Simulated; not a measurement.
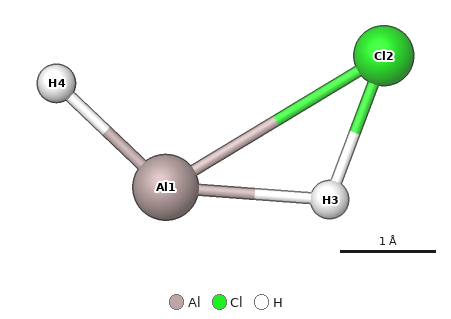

*The input geometry (ball-and-stick view, seen on its broad side; atoms are numbered from 1 in the order of the input). Sticks mark near contacts.*

Molecular dynamics, with input and output: AlH2Cl (part 1 of 4)

AlH2Cl, computed with RHF/6-31G*.

It belongs to a series of runs on one base structure; here: dynamics from the highest image of the converged band. Figures and captions count atoms from 1; the log counts them from 0 in places.

## Input
```yaml
crystal:
  periodic: [false, false, false]
  atoms:
    - { symbol: Al, position_ang: [0.215524, 0.0, -0.606139] }
    - { symbol: Cl, position_ang: [1.358224, 0.0, 1.820852] }
    - { symbol: H, position_ang: [1.724928, 0.0, 0.244358] }
    - { symbol: H, position_ang: [-1.351676, 0.0, -0.334872] }
basis:
  gaussian: { orbitals: "6-31G*" }
hamiltonian:
  xc: hf
md:
  timestep: 0.5
  n_steps: 200
  ensemble: nve
  temperature: 300.0
  initial_velocities: maxwell_boltzmann
  seed: 9573
```

Machine: 1 thread of Arm Neoverse V2, 24 GiB of memory available, shared host.

Launched with:
```bash
dft run input.yaml --threads 1 --pin off --max-ram 2048MiB --backend cpu --events-out ev --progress --plain --runs-dir out
```

## What the program printed
```
Engine: dft, aarch64-unknown-linux-gnu
Functional definition: HF
  exchange = exact_x
  correlation = 0
421 factors; integrals over basis functions are off by at most 6.9e-4 eV
mean field evaluation 1: about -19113.8464 eV, gradient 1.4e1 eV
mean field evaluation 2: about -19113.8508 eV, gradient 1.4e1 eV
mean field evaluation 4: about -19114.8194 eV, gradient 1.2e0 eV
mean field evaluation 8: about -19114.8342 eV, gradient 2.4e-4 eV
mean field -19114.83420665 eV, -702.4572005944 hartree, gradient 1.1e-5 eV, S^2 0.000000; 0 other end points of the search recorded, 0 dependent functions left out
the calculation of the forces begins
reference -19114.83420665 eV, -702.4572005944 hartree; 16, 16 occupied and 26, 26 virtual orbitals, 421 factors
md step     0: t =     0.00 fs  T =   300.0 K  F+E_penalty+E_count = -19114.83420665 eV  E_kin = 0.077556 eV  conserved = -19114.75665065 eV  (28 SCF iters)
these checks for a lower state are left out or cut short: starts, cluster_reference, orbital_swaps, neighbouring_geometries, increment
421 factors; integrals over basis functions are off by at most 6.7e-4 eV
mean field evaluation 16: about -19114.8330 eV, gradient 2.5e-5 eV
mean field -19114.83301347 eV, -702.4571567459 hartree, gradient 4.5e-5 eV, S^2 0.000000; 0 other end points of the search recorded, 0 dependent functions left out
the calculation of the forces begins
reference -19114.83301347 eV, -702.4571567459 hartree; 16, 16 occupied and 26, 26 virtual orbitals, 421 factors
md step     1: t =     0.50 fs  T =   295.4 K  F+E_penalty+E_count = -19114.83301347 eV  E_kin = 0.076370 eV  conserved = -19114.75664344 eV  (23 SCF iters)
[... from here on the SCF iterations and repeated set-up lines of each step are left out, up to the last step ...]
md step     2: t =     1.00 fs  T =   282.0 K  F+E_penalty+E_count = -19114.82953487 eV  E_kin = 0.072915 eV  conserved = -19114.75661956 eV  (23 SCF iters)
md step     3: t =     1.50 fs  T =   261.4 K  F+E_penalty+E_count = -19114.82415267 eV  E_kin = 0.067571 eV  conserved = -19114.75658137 eV  (24 SCF iters)
md step     4: t =     2.00 fs  T =   235.7 K  F+E_penalty+E_count = -19114.81747468 eV  E_kin = 0.060942 eV  conserved = -19114.75653289 eV  (23 SCF iters)
md step     5: t =     2.50 fs  T =   208.1 K  F+E_penalty+E_count = -19114.81027071 eV  E_kin = 0.053791 eV  conserved = -19114.75647926 eV  (23 SCF iters)
md step     6: t =     3.00 fs  T =   181.7 K  F+E_penalty+E_count = -19114.80339011 eV  E_kin = 0.046964 eV  conserved = -19114.75642641 eV  (24 SCF iters)
md step     7: t =     3.50 fs  T =   159.7 K  F+E_penalty+E_count = -19114.79767168 eV  E_kin = 0.041292 eV  conserved = -19114.75637928 eV  (23 SCF iters)
md step     8: t =     4.00 fs  T =   145.1 K  F+E_penalty+E_count = -19114.79386444 eV  E_kin = 0.037523 eV  conserved = -19114.75634148 eV  (24 SCF iters)
md step     9: t =     4.50 fs  T =   140.3 K  F+E_penalty+E_count = -19114.79257220 eV  E_kin = 0.036258 eV  conserved = -19114.75631415 eV  (24 SCF iters)
md step    10: t =     5.00 fs  T =   146.8 K  F+E_penalty+E_count = -19114.79423506 eV  E_kin = 0.037939 eV  conserved = -19114.75629577 eV  (23 SCF iters)
md step    11: t =     5.50 fs  T =   165.8 K  F+E_penalty+E_count = -19114.79915179 eV  E_kin = 0.042869 eV  conserved = -19114.75628288 eV  (23 SCF iters)
md step    12: t =     6.00 fs  T =   198.3 K  F+E_penalty+E_count = -19114.80753703 eV  E_kin = 0.051267 eV  conserved = -19114.75626997 eV  (23 SCF iters)
md step    13: t =     6.50 fs  T =   245.1 K  F+E_penalty+E_count = -19114.81960490 eV  E_kin = 0.063353 eV  conserved = -19114.75625194 eV  (23 SCF iters)
md step    14: t =     7.00 fs  T =   307.3 K  F+E_penalty+E_count = -19114.83565794 eV  E_kin = 0.079434 eV  conserved = -19114.75622380 eV  (22 SCF iters)
md step    15: t =     7.50 fs  T =   386.8 K  F+E_penalty+E_count = -19114.85616919 eV  E_kin = 0.099987 eV  conserved = -19114.75618212 eV  (22 SCF iters)
md step    16: t =     8.00 fs  T =   486.3 K  F+E_penalty+E_count = -19114.88184041 eV  E_kin = 0.125714 eV  conserved = -19114.75612634 eV  (24 SCF iters)
md step    17: t =     8.50 fs  T =   609.5 K  F+E_penalty+E_count = -19114.91362349 eV  E_kin = 0.157564 eV  conserved = -19114.75605903 eV  (23 SCF iters)
md step    18: t =     9.00 fs  T =   760.9 K  F+E_penalty+E_count = -19114.95269700 eV  E_kin = 0.196711 eV  conserved = -19114.75598614 eV  (24 SCF iters)
md step    19: t =     9.50 fs  T =   945.7 K  F+E_penalty+E_count = -19115.00039317 eV  E_kin = 0.244476 eV  conserved = -19114.75591691 eV  (23 SCF iters)
md step    20: t =    10.00 fs  T =  1169.0 K  F+E_penalty+E_count = -19115.05807782 eV  E_kin = 0.302215 eV  conserved = -19114.75586250 eV  (24 SCF iters)
md step    21: t =    10.50 fs  T =  1435.7 K  F+E_penalty+E_count = -19115.12700251 eV  E_kin = 0.371170 eV  conserved = -19114.75583272 eV  (23 SCF iters)
md step    22: t =    11.00 fs  T =  1749.7 K  F+E_penalty+E_count = -19115.20817305 eV  E_kin = 0.452342 eV  conserved = -19114.75583096 eV  (23 SCF iters)
md step    23: t =    11.50 fs  T =  2113.8 K  F+E_penalty+E_count = -19115.30230332 eV  E_kin = 0.546456 eV  conserved = -19114.75584763 eV  (27 SCF iters)
md step    24: t =    12.00 fs  T =  2530.1 K  F+E_penalty+E_count = -19115.40993158 eV  E_kin = 0.654073 eV  conserved = -19114.75585887 eV  (22 SCF iters)
md step    25: t =    12.50 fs  T =  3001.2 K  F+E_penalty+E_count = -19115.53171655 eV  E_kin = 0.775882 eV  conserved = -19114.75583463 eV  (22 SCF iters)
md step    26: t =    13.00 fs  T =  3531.8 K  F+E_penalty+E_count = -19115.66879030 eV  E_kin = 0.913029 eV  conserved = -19114.75576119 eV  (22 SCF iters)
md step    27: t =    13.50 fs  T =  4128.0 K  F+E_penalty+E_count = -19115.82285455 eV  E_kin = 1.067183 eV  conserved = -19114.75567204 eV  (21 SCF iters)
md step    28: t =    14.00 fs  T =  4796.4 K  F+E_penalty+E_count = -19115.99562039 eV  E_kin = 1.239954 eV  conserved = -19114.75566616 eV  (21 SCF iters)
md step    29: t =    14.50 fs  T =  5537.4 K  F+E_penalty+E_count = -19116.18741043 eV  E_kin = 1.431531 eV  conserved = -19114.75587986 eV  (22 SCF iters)
md step    30: t =    15.00 fs  T =  6339.7 K  F+E_penalty+E_count = -19116.39534129 eV  E_kin = 1.638928 eV  conserved = -19114.75641315 eV  (22 SCF iters)
md step    31: t =    15.50 fs  T =  7174.9 K  F+E_penalty+E_count = -19116.61209449 eV  E_kin = 1.854844 eV  conserved = -19114.75725071 eV  (21 SCF iters)
md step    32: t =    16.00 fs  T =  7999.5 K  F+E_penalty+E_count = -19116.82631911 eV  E_kin = 2.068042 eV  conserved = -19114.75827683 eV  (22 SCF iters)
md step    33: t =    16.50 fs  T =  8763.1 K  F+E_penalty+E_count = -19117.02461905 eV  E_kin = 2.265442 eV  conserved = -19114.75917751 eV  (21 SCF iters)
md step    34: t =    17.00 fs  T =  9419.1 K  F+E_penalty+E_count = -19117.19488153 eV  E_kin = 2.435021 eV  conserved = -19114.75986086 eV  (21 SCF iters)
md step    35: t =    17.50 fs  T =  9934.5 K  F+E_penalty+E_count = -19117.32847924 eV  E_kin = 2.568270 eV  conserved = -19114.76020936 eV  (21 SCF iters)
md step    36: t =    18.00 fs  T = 10294.5 K  F+E_penalty+E_count = -19117.42156267 eV  E_kin = 2.661324 eV  conserved = -19114.76023841 eV  (22 SCF iters)
md step    37: t =    18.50 fs  T = 10500.9 K  F+E_penalty+E_count = -19117.47472632 eV  E_kin = 2.714697 eV  conserved = -19114.76002887 eV  (22 SCF iters)
md step    38: t =    19.00 fs  T = 10568.3 K  F+E_penalty+E_count = -19117.49180054 eV  E_kin = 2.732119 eV  conserved = -19114.75968119 eV  (22 SCF iters)
md step    39: t =    19.50 fs  T = 10518.0 K  F+E_penalty+E_count = -19117.47838946 eV  E_kin = 2.719107 eV  conserved = -19114.75928265 eV  (21 SCF iters)
md step    40: t =    20.00 fs  T = 10373.4 K  F+E_penalty+E_count = -19117.44062453 eV  E_kin = 2.681733 eV  conserved = -19114.75889194 eV  (21 SCF iters)
md step    41: t =    20.50 fs  T = 10157.1 K  F+E_penalty+E_count = -19117.38434761 eV  E_kin = 2.625809 eV  conserved = -19114.75853870 eV  (21 SCF iters)
md step    42: t =    21.00 fs  T =  9889.0 K  F+E_penalty+E_count = -19117.31472506 eV  E_kin = 2.556495 eV  conserved = -19114.75823045 eV  (21 SCF iters)
md step    43: t =    21.50 fs  T =  9586.2 K  F+E_penalty+E_count = -19117.23618001 eV  E_kin = 2.478217 eV  conserved = -19114.75796290 eV  (21 SCF iters)
md step    44: t =    22.00 fs  T =  9263.4 K  F+E_penalty+E_count = -19117.15249349 eV  E_kin = 2.394766 eV  conserved = -19114.75772795 eV  (21 SCF iters)
md step    45: t =    22.50 fs  T =  8933.3 K  F+E_penalty+E_count = -19117.06695245 eV  E_kin = 2.309434 eV  conserved = -19114.75751858 eV  (21 SCF iters)
md step    46: t =    23.00 fs  T =  8607.2 K  F+E_penalty+E_count = -19116.98247079 eV  E_kin = 2.225139 eV  conserved = -19114.75733161 eV  (22 SCF iters)
md step    47: t =    23.50 fs  T =  8295.2 K  F+E_penalty+E_count = -19116.90165337 eV  E_kin = 2.144487 eV  conserved = -19114.75716643 eV  (21 SCF iters)
md step    48: t =    24.00 fs  T =  8006.3 K  F+E_penalty+E_count = -19116.82680970 eV  E_kin = 2.069785 eV  conserved = -19114.75702426 eV  (22 SCF iters)
md step    49: t =    24.50 fs  T =  7748.1 K  F+E_penalty+E_count = -19116.75993458 eV  E_kin = 2.003027 eV  conserved = -19114.75690777 eV  (25 SCF iters)
md step    50: t =    25.00 fs  T =  7526.9 K  F+E_penalty+E_count = -19116.70267195 eV  E_kin = 1.945853 eV  conserved = -19114.75681858 eV  (22 SCF iters)
md step    51: t =    25.50 fs  T =  7347.7 K  F+E_penalty+E_count = -19116.65628258 eV  E_kin = 1.899524 eV  conserved = -19114.75675841 eV  (21 SCF iters)
md step    52: t =    26.00 fs  T =  7213.7 K  F+E_penalty+E_count = -19116.62161792 eV  E_kin = 1.864890 eV  conserved = -19114.75672798 eV  (23 SCF iters)
md step    53: t =    26.50 fs  T =  7126.6 K  F+E_penalty+E_count = -19116.59910702 eV  E_kin = 1.842380 eV  conserved = -19114.75672721 eV  (22 SCF iters)
md step    54: t =    27.00 fs  T =  7086.5 K  F+E_penalty+E_count = -19116.58875586 eV  E_kin = 1.832000 eV  conserved = -19114.75675583 eV  (23 SCF iters)
md step    55: t =    27.50 fs  T =  7091.7 K  F+E_penalty+E_count = -19116.59015699 eV  E_kin = 1.833344 eV  conserved = -19114.75681260 eV  (23 SCF iters)
md step    56: t =    28.00 fs  T =  7139.2 K  F+E_penalty+E_count = -19116.60251217 eV  E_kin = 1.845617 eV  conserved = -19114.75689563 eV  (23 SCF iters)
md step    57: t =    28.50 fs  T =  7224.5 K  F+E_penalty+E_count = -19116.62466840 eV  E_kin = 1.867666 eV  conserved = -19114.75700209 eV  (23 SCF iters)
md step    58: t =    29.00 fs  T =  7342.0 K  F+E_penalty+E_count = -19116.65517171 eV  E_kin = 1.898044 eV  conserved = -19114.75712787 eV  (21 SCF iters)
md step    59: t =    29.50 fs  T =  7485.2 K  F+E_penalty+E_count = -19116.69234290 eV  E_kin = 1.935076 eV  conserved = -19114.75726697 eV  (22 SCF iters)
md step    60: t =    30.00 fs  T =  7647.2 K  F+E_penalty+E_count = -19116.73437920 eV  E_kin = 1.976967 eV  conserved = -19114.75741242 eV  (22 SCF iters)
md step    61: t =    30.50 fs  T =  7821.1 K  F+E_penalty+E_count = -19116.77947460 eV  E_kin = 2.021918 eV  conserved = -19114.75755686 eV  (22 SCF iters)
md step    62: t =    31.00 fs  T =  8000.3 K  F+E_penalty+E_count = -19116.82594128 eV  E_kin = 2.068246 eV  conserved = -19114.75769503 eV  (22 SCF iters)
md step    63: t =    31.50 fs  T =  8179.1 K  F+E_penalty+E_count = -19116.87229157 eV  E_kin = 2.114462 eV  conserved = -19114.75782911 eV  (22 SCF iters)
md step    64: t =    32.00 fs  T =  8352.3 K  F+E_penalty+E_count = -19116.91721304 eV  E_kin = 2.159239 eV  conserved = -19114.75797376 eV  (22 SCF iters)
md step    65: t =    32.50 fs  T =  8514.6 K  F+E_penalty+E_count = -19116.95936366 eV  E_kin = 2.201203 eV  conserved = -19114.75816045 eV  (22 SCF iters)
md step    66: t =    33.00 fs  T =  8658.9 K  F+E_penalty+E_count = -19116.99694245 eV  E_kin = 2.238509 eV  conserved = -19114.75843340 eV  (21 SCF iters)
md step    67: t =    33.50 fs  T =  8774.1 K  F+E_penalty+E_count = -19117.02711115 eV  E_kin = 2.268281 eV  conserved = -19114.75883048 eV  (21 SCF iters)
md step    68: t =    34.00 fs  T =  8843.5 K  F+E_penalty+E_count = -19117.04556553 eV  E_kin = 2.286221 eV  conserved = -19114.75934425 eV  (21 SCF iters)
md step    69: t =    34.50 fs  T =  8846.4 K  F+E_penalty+E_count = -19117.04683719 eV  E_kin = 2.286967 eV  conserved = -19114.75986986 eV  (21 SCF iters)
md step    70: t =    35.00 fs  T =  8764.8 K  F+E_penalty+E_count = -19117.02604975 eV  E_kin = 2.265883 eV  conserved = -19114.76016709 eV  (21 SCF iters)
md step    71: t =    35.50 fs  T =  8597.4 K  F+E_penalty+E_count = -19116.98250862 eV  E_kin = 2.222597 eV  conserved = -19114.75991123 eV  (21 SCF iters)
md step    72: t =    36.00 fs  T =  8375.9 K  F+E_penalty+E_count = -19116.92421702 eV  E_kin = 2.165332 eV  conserved = -19114.75888500 eV  (24 SCF iters)
md step    73: t =    36.50 fs  T =  8174.0 K  F+E_penalty+E_count = -19116.87040742 eV  E_kin = 2.113141 eV  conserved = -19114.75726604 eV  (21 SCF iters)
md step    74: t =    37.00 fs  T =  8093.2 K  F+E_penalty+E_count = -19116.84804109 eV  E_kin = 2.092267 eV  conserved = -19114.75577423 eV  (22 SCF iters)
md step    75: t =    37.50 fs  T =  8221.1 K  F+E_penalty+E_count = -19116.88066431 eV  E_kin = 2.125311 eV  conserved = -19114.75535363 eV  (22 SCF iters)
md step    76: t =    38.00 fs  T =  8579.9 K  F+E_penalty+E_count = -19116.97456200 eV  E_kin = 2.218082 eV  conserved = -19114.75647984 eV  (22 SCF iters)
md step    77: t =    38.50 fs  T =  9103.0 K  F+E_penalty+E_count = -19117.11204041 eV  E_kin = 2.353315 eV  conserved = -19114.75872555 eV  (22 SCF iters)
md step    78: t =    39.00 fs  T =  9657.5 K  F+E_penalty+E_count = -19117.25773040 eV  E_kin = 2.496644 eV  conserved = -19114.76108603 eV  (21 SCF iters)
md step    79: t =    39.50 fs  T = 10098.7 K  F+E_penalty+E_count = -19117.37341288 eV  E_kin = 2.610722 eV  conserved = -19114.76269057 eV  (21 SCF iters)
md step    80: t =    40.00 fs  T = 10320.6 K  F+E_penalty+E_count = -19117.43130602 eV  E_kin = 2.668085 eV  conserved = -19114.76322098 eV  (21 SCF iters)
md step    81: t =    40.50 fs  T = 10276.6 K  F+E_penalty+E_count = -19117.41953960 eV  E_kin = 2.656699 eV  conserved = -19114.76284105 eV  (21 SCF iters)
md step    82: t =    41.00 fs  T =  9974.0 K  F+E_penalty+E_count = -19117.34040082 eV  E_kin = 2.578488 eV  conserved = -19114.76191263 eV  (20 SCF iters)
md step    83: t =    41.50 fs  T =  9455.7 K  F+E_penalty+E_count = -19117.20527027 eV  E_kin = 2.444497 eV  conserved = -19114.76077306 eV  (21 SCF iters)
md step    84: t =    42.00 fs  T =  8780.5 K  F+E_penalty+E_count = -19117.02958022 eV  E_kin = 2.269931 eV  conserved = -19114.75964910 eV  (22 SCF iters)
md step    85: t =    42.50 fs  T =  8009.4 K  F+E_penalty+E_count = -19116.82925938 eV  E_kin = 2.070603 eV  conserved = -19114.75865675 eV  (24 SCF iters)
md step    86: t =    43.00 fs  T =  7198.5 K  F+E_penalty+E_count = -19116.61878606 eV  E_kin = 1.860951 eV  conserved = -19114.75783511 eV  (24 SCF iters)
md step    87: t =    43.50 fs  T =  6395.0 K  F+E_penalty+E_count = -19116.41041686 eV  E_kin = 1.653236 eV  conserved = -19114.75718040 eV  (23 SCF iters)
md step    88: t =    44.00 fs  T =  5637.6 K  F+E_penalty+E_count = -19116.21410580 eV  E_kin = 1.457435 eV  conserved = -19114.75667034 eV  (24 SCF iters)
md step    89: t =    44.50 fs  T =  4957.0 K  F+E_penalty+E_count = -19116.03774884 eV  E_kin = 1.281472 eV  conserved = -19114.75627730 eV  (23 SCF iters)
md step    90: t =    45.00 fs  T =  4377.1 K  F+E_penalty+E_count = -19115.88753344 eV  E_kin = 1.131556 eV  conserved = -19114.75597735 eV  (24 SCF iters)
md step    91: t =    45.50 fs  T =  3916.6 K  F+E_penalty+E_count = -19115.76826487 eV  E_kin = 1.012513 eV  conserved = -19114.75575165 eV  (24 SCF iters)
md step    92: t =    46.00 fs  T =  3589.8 K  F+E_penalty+E_count = -19115.68361864 eV  E_kin = 0.928028 eV  conserved = -19114.75559044 eV  (24 SCF iters)
md step    93: t =    46.50 fs  T =  3407.1 K  F+E_penalty+E_count = -19115.63628321 eV  E_kin = 0.880792 eV  conserved = -19114.75549107 eV  (24 SCF iters)
md step    94: t =    47.00 fs  T =  3375.1 K  F+E_penalty+E_count = -19115.62799119 eV  E_kin = 0.872532 eV  conserved = -19114.75545950 eV  (27 SCF iters)
md step    95: t =    47.50 fs  T =  3496.5 K  F+E_penalty+E_count = -19115.65943167 eV  E_kin = 0.903921 eV  conserved = -19114.75551035 eV  (24 SCF iters)
md step    96: t =    48.00 fs  T =  3769.1 K  F+E_penalty+E_count = -19115.73004865 eV  E_kin = 0.974384 eV  conserved = -19114.75566446 eV  (24 SCF iters)
md step    97: t =    48.50 fs  T =  4184.6 K  F+E_penalty+E_count = -19115.83775125 eV  E_kin = 1.081806 eV  conserved = -19114.75594567 eV  (23 SCF iters)
md step    98: t =    49.00 fs  T =  4727.7 K  F+E_penalty+E_count = -19115.97858966 eV  E_kin = 1.222215 eV  conserved = -19114.75637501 eV  (24 SCF iters)
md step    99: t =    49.50 fs  T =  5375.0 K  F+E_penalty+E_count = -19116.14649809 eV  E_kin = 1.389541 eV  conserved = -19114.75695711 eV  (23 SCF iters)
md step   100: t =    50.00 fs  T =  6094.7 K  F+E_penalty+E_count = -19116.33327974 eV  E_kin = 1.575613 eV  conserved = -19114.75766635 eV  (20 SCF iters)
md step   101: t =    50.50 fs  T =  6849.0 K  F+E_penalty+E_count = -19116.52904236 eV  E_kin = 1.770612 eV  conserved = -19114.75843024 eV  (20 SCF iters)
md step   102: t =    51.00 fs  T =  7597.7 K  F+E_penalty+E_count = -19116.72327956 eV  E_kin = 1.964153 eV  conserved = -19114.75912649 eV  (20 SCF iters)
md step   103: t =    51.50 fs  T =  8304.9 K  F+E_penalty+E_count = -19116.90660054 eV  E_kin = 2.146992 eV  conserved = -19114.75960830 eV  (20 SCF iters)
md step   104: t =    52.00 fs  T =  8946.9 K  F+E_penalty+E_count = -19117.07272293 eV  E_kin = 2.312963 eV  conserved = -19114.75975986 eV  (20 SCF iters)
md step   105: t =    52.50 fs  T =  9517.1 K  F+E_penalty+E_count = -19117.21992352 eV  E_kin = 2.460358 eV  conserved = -19114.75956557 eV  (20 SCF iters)
md step   106: t =    53.00 fs  T = 10026.0 K  F+E_penalty+E_count = -19117.35106374 eV  E_kin = 2.591930 eV  conserved = -19114.75913365 eV  (20 SCF iters)
md step   107: t =    53.50 fs  T = 10495.7 K  F+E_penalty+E_count = -19117.47197804 eV  E_kin = 2.713339 eV  conserved = -19114.75863950 eV  (20 SCF iters)
md step   108: t =    54.00 fs  T = 10950.1 K  F+E_penalty+E_count = -19117.58905410 eV  E_kin = 2.830814 eV  conserved = -19114.75824038 eV  (20 SCF iters)
md step   109: t =    54.50 fs  T = 11407.5 K  F+E_penalty+E_count = -19117.70711306 eV  E_kin = 2.949055 eV  conserved = -19114.75805761 eV  (20 SCF iters)
md step   110: t =    55.00 fs  T = 11873.6 K  F+E_penalty+E_count = -19117.82777399 eV  E_kin = 3.069562 eV  conserved = -19114.75821245 eV  (20 SCF iters)
```

Time and hardware: the run behind this (4 atoms in its input) took 59 s (wall time) on one thread of Arm Neoverse V2. The machine was shared with other jobs. The program was a development build.
